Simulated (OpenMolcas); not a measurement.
Run report: C2HClS, excited-state calculation (part 1 of 2)

- system: C2HClS, SMILES ClC1=CS1
- method: CASSCF/ANO-XS-VDZ, DKH2 (OpenMolcas 26.06)

The geometry comes from this level: GFN2-xTB.

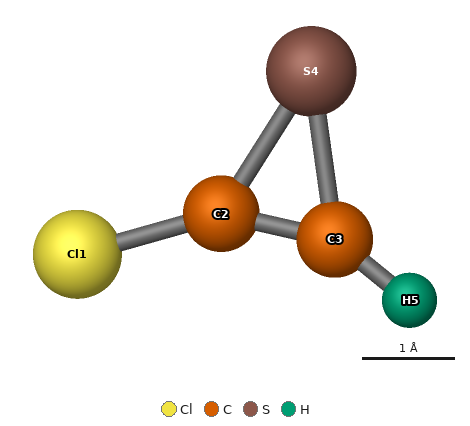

Fig. 1: The structure as given in the input (ball-and-stick view, seen at a tilt; atoms are numbered from 1 in the order of the input).

Key numbers

| quantity | value |
| --- | --- |
| outcome | converged |
| total energy | −935.566521 hartree |
| CASSCF energy | −935.566521 hartree |
| basis functions | 46 |
| lowest singlet excitation | 3.74 eV |
| hardware | 1 thread of Arm Neoverse V2, 24 GiB of memory available, shared host |
| wall time | 2.8 s |
| peak memory | 0.38 GiB |

Input file
```
* C2HClS CASSCF

&GATEWAY
 Coord=mol.xyz
 Basis=ANO-XS-VDZ
 Group=NoSym

&SEWARD
 Relativistic=R02E00

&RASSCF
 FileOrb=$CurrDir/step2.RasOrb
 Spin=1
 Nactel=6 0 0
 Inactive=20
 Ras2=4
 CIRoot=4 4 1
 OrbListing=Nothing
 OrbAppear=Compact

&RASSI
 NrOfJobIphs=1 all
```

File mol.xyz
```
5

Cl    -2.022560    -0.411950     0.712440
C     -0.542980    -0.029950     0.078940
C      0.743230    -0.092530     0.079330
S      0.141350     0.944490    -1.330600
H      1.680960    -0.410060     0.459890
```

Command:
```bash
export MOLCAS_MEM=1860
pymolcas step18.inp > step18.log
```

The program's output
```
--- Start Module: gateway ---

                                              &GATEWAY

                       available to each process: 1.9 GB of memory, 1 thread

++    Symmetry information:
      ---------------------

                    Character Table for C1

                             E
                    a        1  x, y, xy, Rz, z, xz, Ry, yz, Rx, I
--

++    Basis set information:
      ----------------------

      Basis set label: CL.ANO-XS...4S3P.

      Electronic valence basis set:
      ------------------
      Associated Effective Charge  17.000000 au
      Associated Actual Charge     17.000000 au
      Nuclear Model: Finite nucleus - Gaussian distribution
        Gaussian exponent, Xi/bohr**(-2):  3.84638E+08

      Shell  nPrim  nBasis  Cartesian Spherical Contaminant
         s      11       4        X
         p       7       3        X

      Basis set label: C.ANO-XS...3S2P.

      Electronic valence basis set:
      ------------------
      Associated Effective Charge   6.000000 au
      Associated Actual Charge      6.000000 au
      Nuclear Model: Finite nucleus - Gaussian distribution
        Gaussian exponent, Xi/bohr**(-2):  6.80775E+08

      Shell  nPrim  nBasis  Cartesian Spherical Contaminant
         s       8       3        X
         p       4       2        X

      Basis set label: S.ANO-XS...4S3P.

      Electronic valence basis set:
      ------------------
      Associated Effective Charge  16.000000 au
      Associated Actual Charge     16.000000 au
      Nuclear Model: Finite nucleus - Gaussian distribution
        Gaussian exponent, Xi/bohr**(-2):  4.04080E+08

      Shell  nPrim  nBasis  Cartesian Spherical Contaminant
         s      11       4        X
         p       7       3        X

      Basis set label: H.ANO-XS...2S.

      Electronic valence basis set:
      ------------------
      Associated Effective Charge   1.000000 au
      Associated Actual Charge      1.000000 au
      Nuclear Model: Finite nucleus - Gaussian distribution
        Gaussian exponent, Xi/bohr**(-2):  2.12482E+09

      Shell  nPrim  nBasis  Cartesian Spherical Contaminant
         s       4       2        X
--

++    Molecular structure info:
      -------------------------

                    ************************************************
                    **** Cartesian Coordinates / bohr, angstrom ****
                    ************************************************

     Center  Label                x              y              z                     x              y              z
        1      CL1             -3.822084      -0.778473       1.346316             -2.022560      -0.411950       0.712440
        2      C2              -1.026083      -0.056597       0.149175             -0.542980      -0.029950       0.078940
        3      C3               1.404501      -0.174856       0.149912              0.743230      -0.092530       0.079330
        4      S4               0.267113       1.784827      -2.514470              0.141350       0.944490      -1.330600
        5      H5               3.176554      -0.774901       0.869066              1.680960      -0.410060       0.459890

                    ***************************************
                    *    InterNuclear Distances / bohr    *
                    ***************************************

               1 CL1           2 C2            3 C3            4 S4            5 H5
    1 CL1      0.000000
    2 C2       3.126000        0.000000
    3 C3       5.395640        2.433460        0.000000
    4 S4       6.180430        3.486862        3.497562        0.000000
    5 H5       7.014893        4.323929        2.004347        5.144451        0.000000

                    *******************************************
                    *    InterNuclear Distances / angstrom    *
                    *******************************************

               1 CL1           2 C2            3 C3            4 S4            5 H5
    1 CL1      0.000000
    2 C2       1.654208        0.000000
    3 C3       2.855250        1.287732        0.000000
    4 S4       3.270543        1.845168        1.850830        0.000000
    5 H5       3.712121        2.288125        1.060655        2.722326        0.000000

                    **************************************
                    *    Valence Bond Angles / degree    *
                    **************************************
                          Atom centers                 Phi
                      2 C2       3 C3       5 H5       153.86
--

            Nuclear Potential Energy            175.23164306 au

--- Stop Module: gateway /rc=_RC_ALL_IS_WELL_ ---

--- Start Module: seward ---

                                              &SEWARD

                       available to each process: 1.9 GB of memory, 1 thread

               SEWARD will generate:
                  Multipole Moment integrals up to order  2
                  Kinetic Energy integrals
                  Nuclear Attraction integrals (finite nuclei - Gaussian type)
                  One-Electron Hamiltonian integrals
                  Velocity integrals
                  Relativistic Douglas-Kroll-Hess integrals:
                    - Parametrization         : EXP
                    - DKH order of Hamiltonian: 2
                    - DKH order of Properties : 0
                         - multipole moment operators
                         - electric potential operators
                         - contact operators
                  Orbital angular momentum around ( -1.2765   0.2859  -0.3137 )
                  Velocity quadrupole around ( -1.2765   0.2859  -0.3137 )
                  Two-Electron Repulsion integrals

                   Integrals are discarded if absolute value <: 1.00E-14
                   Integral cutoff threshold is set to       <: 1.00E-16

            Nuclear Potential Energy            175.23164306 au

      Basis set specifications :
      Symmetry species         a
      Basis functions           46

--- Stop Module: seward /rc=_RC_ALL_IS_WELL_ ---

--- Start Module: rasscf ---

                                              &RASSCF

                       available to each process: 1.9 GB of memory, 1 thread

      Header of the ONEINT file:
      --------------------------

      OrdInt status: non-squared

      Cartesian coordinates in angstrom:
      -----------------------------------------------------
      No.  Label        X            Y            Z
      -----------------------------------------------------
       1   CL1       -2.02256000  -0.41195000   0.71244000
       2   C2        -0.54298000  -0.02995000   0.07894000
       3   C3         0.74323000  -0.09253000   0.07933000
       4   S4         0.14135000   0.94449000  -1.33060000
       5   H5         1.68096000  -0.41006000   0.45989000
      -----------------------------------------------------
      Nuclear repulsion energy =  175.23164306

++    Wave function specifications:
      -----------------------------

      Number of closed shell electrons          40
      Number of electrons in active shells       6
      Max number of holes in RAS1 space          0
      Max nr of electrons in RAS3 space          0
      Number of inactive orbitals               20
      Number of active orbitals                  4
      Number of secondary orbitals              22
      Spin quantum number                      0.0
      State symmetry                             1
--

++    Orbital specifications:
      -----------------------

      Symmetry species                           1
                                                 a
      Frozen orbitals                            0
      Inactive orbitals                         20
      Active orbitals                            4
      RAS1 orbitals                              0
      RAS2 orbitals                              4
      RAS3 orbitals                              0
      Secondary orbitals                        22
      Deleted orbitals                           0
      Number of basis functions                 46
--

++    CI expansion specifications:
      ----------------------------

      Number of CSFs                            10
      Number of spin combinations               10
      Number of determinants                    16
      Number of root(s) required                 4
      Root chosen for geometry opt.              4
      CI roots used                              1     2     3     4
      weights                                0.250 0.250 0.250 0.250
      highest root included in the CI            4
      max. size of the explicit Hamiltonian     10
--

++    Optimization specifications:
      ----------------------------

      RASSCF algorithm: Conventional
      Maximum number of macro iterations       200
      Maximum number of SX iterations          100
      Threshold for RASSCF energy            1.000E-08
      Threshold for max MO rotation          1.000E-01
      Threshold for max BLB element          1.000E-04
      Level shift parameter                  5.000E-01
      Make Quasi-Newton update
--

      The MO-coefficients are taken from the file:
      step2.RasOrb
      Title: RASSCF average (pseudo-natural) orbitals

      Total molecular charge    0.00

      ************************************************************************************************************************
      *                                            Wave function control section                                             *
      ************************************************************************************************************************

                                         RASSCF iterations: Energy and convergence statistics
                                         ----------------------------------------------------

          iter iter root      energy       change     param      element    value   shift minimum  type update hh:mm:ss
 Nr of preliminary CI iterations:   1
        1   1    3    0  -935.38935802    0.00E+00  -5.82E-06   20  25 1 -4.69E-06   0.34   0.00    SX    NO    0:00:00
        2   1    3    0  -935.38935802   -1.94E-10  -5.60E-06   24  25 1 -3.44E-06   0.34   0.00    SX    NO    0:00:00
        3   1    3    0  -935.38935802   -8.84E-11  -5.53E-06   24  25 1 -3.40E-06   0.34   0.00    SX    NO    0:00:00
        4   1    3    0  -935.38935802   -7.08E-11  -5.45E-06   24  25 1 -3.35E-06   0.34   0.00    SX    NO    0:00:00
      Convergence after  4 iterations
        5   1    3    0  -935.38935802   -5.45E-11  -5.45E-06   24  25 1 -3.30E-06   0.34   0.00    SX    NO    0:00:00

      ************************************************************************************************************************
                                                      Wave function printout:
                       occupation of active orbitals, and spin coupling of open shells (u,d: Spin up or down)
      ************************************************************************************************************************

      Note: transformation to natural orbitals
      has been made, which may change the order of the CSFs.

      printout of CI-coefficients larger than  0.05 for root  1
      energy=    -935.566521
      conf/sym  1111     Coeff  Weight
             1  2220  -0.97635 0.95326
             3  2202   0.11869 0.01409
             5  2ud2   0.14614 0.02136
             8  2022   0.09551 0.00912

      printout of CI-coefficients larger than  0.05 for root  2
      energy=    -935.429018
      conf/sym  1111     Coeff  Weight
             2  22ud   0.94035 0.88425
             4  2u2d  -0.33741 0.11385

      printout of CI-coefficients larger than  0.05 for root  3
      energy=    -935.339602
      conf/sym  1111     Coeff  Weight
             6  u22d   0.99872 0.99745

      printout of CI-coefficients larger than  0.05 for root  4
      energy=    -935.222291
      conf/sym  1111     Coeff  Weight
             1  2220   0.12888 0.01661
             3  2202   0.90891 0.82611
             5  2ud2   0.29527 0.08718
             8  2022  -0.25988 0.06754

      Natural orbitals and occupation numbers for root  1
      sym 1:   1.999884   1.999980   1.910184   0.089952

      Natural orbitals and occupation numbers for root  2
      sym 1:   1.999999   1.999909   1.010785   0.989306

      Natural orbitals and occupation numbers for root  3
      sym 1:   0.998682   2.000000   2.000000   1.001318

      Natural orbitals and occupation numbers for root  4
      sym 1:   1.999085   1.821883   0.213461   1.965571

      ************************************************************************************************************************
      *                                                    Final results                                                     *
      ************************************************************************************************************************

++    Final optimization conditions:
      ------------------------------

      Average CI energy                            -935.38935802
      RASSCF energy for state  4                   -935.22229126
      Super-CI energy                                -0.00000000
      RASSCF energy change                           -0.00000000
      Max change in MO coefficients               4.819E-06
      Max non-diagonal density matrix element    -5.454E-06
      Maximum BLB matrix element                 -3.301E-06
      (orbital pair  24,  25 in symmetry   1)
      Norm of electronic gradient            1.422E-01
--

      Final state energy(ies):
      ------------------------

::    RASSCF root number  1 Total energy:   -935.56652089
::    RASSCF root number  2 Total energy:   -935.42901842
::    RASSCF root number  3 Total energy:   -935.33960152
::    RASSCF root number  4 Total energy:   -935.22229126
      Von Neumann Entropy (Root   1) =  0.26466

      Mulliken population analysis for root number:  1
      -----------------------------------------------

++    Molecular charges:
      ------------------

      Mulliken charges per centre
      ---------------------------

                CL1     C2      C3      S4      H5
      Total   16.9448  6.0442  5.9408 16.3234  0.7468

      N-E      0.0552 -0.0442  0.0592 -0.3234  0.2532

      Total electronic charge=   46.000000

      Total            charge=   -0.000000
--

      Expectation values of various properties for root number:  1
      -----------------------------------------------------------

++    Molecular properties:
      ---------------------

      Charge (e):
                      =   -0.0000
      Dipole Moment (debye):
      Origin of the operator (angstrom)=   -0.6755    0.1513   -0.1660
                   X=  9.2802E-01               Y= -3.0062E+00               Z=  4.1420E+00           Total=  5.2014E+00
      Quadrupole Moment (debye*angstrom):
      Origin of the operator (angstrom)=   -0.6755    0.1513   -0.1660
                  XX= -3.2500E+01              XY= -3.3191E+00              XZ=  4.1762E+00              YY= -4.0408E+01
                  YZ=  1.6404E+00              ZZ= -4.1968E+01
      In traceless form (debye*angstrom)
                  XX=  8.6885E+00              XY= -4.9787E+00              XZ=  6.2643E+00              YY= -3.1743E+00
                  YZ=  2.4605E+00              ZZ= -5.5142E+00
--

      LoProp population analysis for root number:  1
      -----------------------------------------------

++    LoProp analysis:
      ----------------

++    Static properties:
      ------------------

      LoProp Charges per center

                   CL1      C2       C3       S4       H5
      Nuclear     17.0000   6.0000   6.0000  16.0000   1.0000
      Electronic -16.8986  -5.9167  -6.0093 -16.3853  -0.7901

      Total        0.1014   0.0833  -0.0093  -0.3853   0.2099
--

      Natural Bond Order analysis for root number:  1
```
